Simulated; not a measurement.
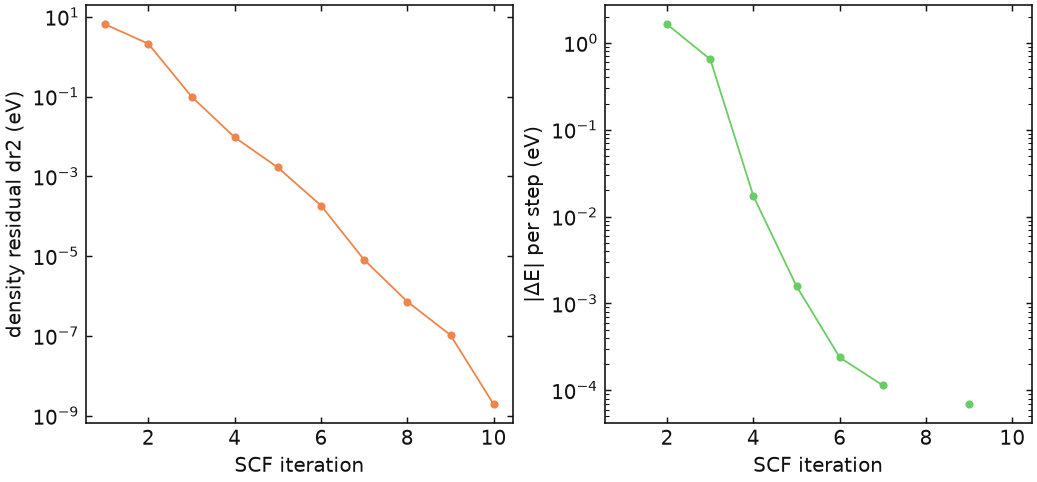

The plot shows the SCF iterations of a calculation: density residual dr2, step-to-step change of the Harris–Foulkes energy. Energy differences below 3 × 10⁻⁶ eV aren't drawn.

CdGaBr3 (5 atoms in the cell), run with an electronic-structure code.

```
crystal:
  lattice:
    - [5.2883009183, 0.0, 0.0]
    - [0.0, 5.2883009183, 0.0]
    - [0.0, 0.0, 5.2883009183]
  atoms:
    - { symbol: Cd, position: [0.0, 0.0, 0.0] }
    - { symbol: Ga, position: [0.5, 0.5, 0.5] }
    - { symbol: Br, position: [0.0, 0.5, 0.5] }
    - { symbol: Br, position: [0.5, 0.0, 0.5] }
    - { symbol: Br, position: [0.5, 0.5, 0.0] }
basis:
  ecutwfc: 420
kpoints:
  mp_grid: { grid: [8, 8, 8] }
hamiltonian:
  xc: pbe
  pseudopotentials: { kind: paw_fr }
scf:
  occupations: { method: methfessel_paxton, width: 0.025 }
  convergence: { dr2_threshold: 1.0e-09 }
output:
  forces: true
  eigenvalues: true
  stress: true
magnetization:
  noncollinear: true
  spin_orbit: true
```

Command:
```bash
dft run input.yaml --threads 1 --pin off --max-ram 2560MiB --backend cpu --events-out ev --progress --plain --runs-dir out
```

Q: How did this run end?

A: It was still iterating, at step 10, when the time limit ended it. The residual is still falling at the last step (down to 1.9 × 10⁻⁹).

Cost: the run behind this (5 atoms in its input) was stopped at its time limit after 73 s of wall time on one thread of Arm Neoverse V1, with a peak memory of 0.83 GiB. The host was shared, and the program was a development build.
